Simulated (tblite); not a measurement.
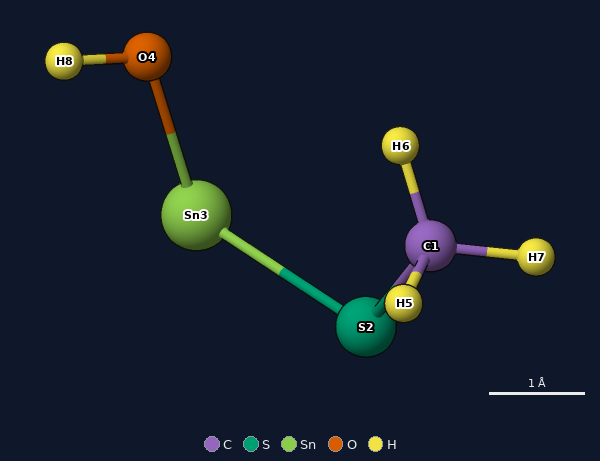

Fig. 1: The input geometry (ball-and-stick view, seen at a tilt; atoms are numbered from 1 in the order of the input). Sticks mark near contacts. Bond lengths as drawn: C–H 1.10 to 1.12 Å, C–S 1.80 Å, H–O 0.99 Å, O–Sn 1.96 Å and S–Sn 2.39 Å.

# Run report: CH$_{4}$OSSn (charge +1), single-point calculation

CH$_{4}$OSSn, charge +1, multiplicity 2, computed with IPEA1-xTB, R-SCC (tblite 0.8.0).

The geometry is that of the parent species in another charge or spin state.

Input file (job.py):
```python
# IPEA1-xTB single point with ASE
import json
import numpy as np
from ase import Atoms
from rdkit import Chem
from rdkit.Chem import AllChem
from tblite.ase import TBLite
from ase.units import kcal, mol as mol_
from ase.units import Debye

m = Chem.AddHs(Chem.MolFromSmiles('C[S][Sn][OH]'))
AllChem.EmbedMolecule(m, randomSeed=7482)
AllChem.MMFFOptimizeMolecule(m, maxIters=500)
mol = Atoms([a.GetSymbol() for a in m.GetAtoms()], positions=m.GetConformer().GetPositions())
start = mol.get_positions()

mol.calc = TBLite(method="IPEA1-xTB", charge=1, multiplicity=2, verbosity=0)
print(f"Potential energy: {mol.get_potential_energy() / (kcal / mol_):.6f} kcal/mol")
print(f"Dipole: {np.linalg.norm(mol.get_dipole_moment()) / Debye:.4f} D")
print("Charges:", np.round(mol.get_charges(), 4))
json.dump(dict(energy=mol.get_potential_energy(), forces=mol.get_forces().tolist(), dipole=mol.get_dipole_moment().tolist(), charges=mol.get_charges().tolist(),
               symbols=mol.get_chemical_symbols(), start=start.tolist(), final=mol.positions.tolist()), open("results.json", "w"))
```

Hardware: 1 thread of Arm Neoverse V2, 128 GiB of memory available, shared host.

Launch command:
```bash
python job.py
```

What the program printed:
```
Potential energy: -9468.303920 kcal/mol
Dipole: 5.4116 D
Charges: [-0.0034  0.1599  0.5026 -0.2614  0.0974  0.1163  0.1112  0.2775]
```

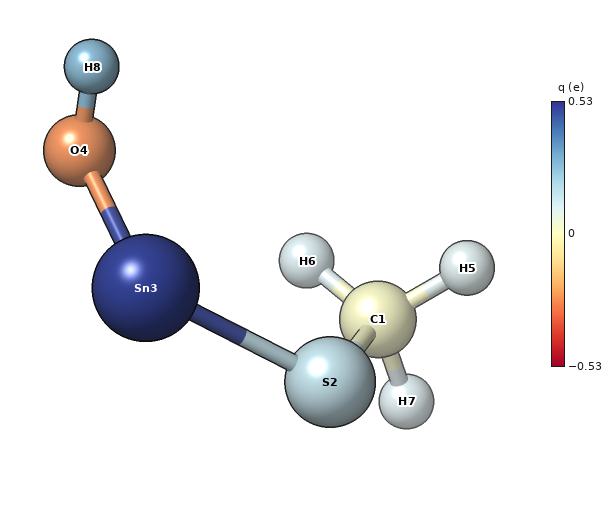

Fig. 2: Mulliken charges, as the colour of each atom (ball-and-stick view, seen at a tilt; atoms are numbered from 1 in the order of the input). By element: C 0.00, S +0.16, Sn +0.50, O −0.26 and H +0.10 to +0.28 e.

Key numbers:

```tsv
quantity	value
outcome	converged
total energy	−15.088703 hartree
largest force	1.983 eV/Å
peak memory	0.11 GiB
```

The tblite run behind this (8 atoms in its input) took 0.22 s (wall time) on one thread of Arm Neoverse V2. The machine was shared with other jobs, which can slow a run.
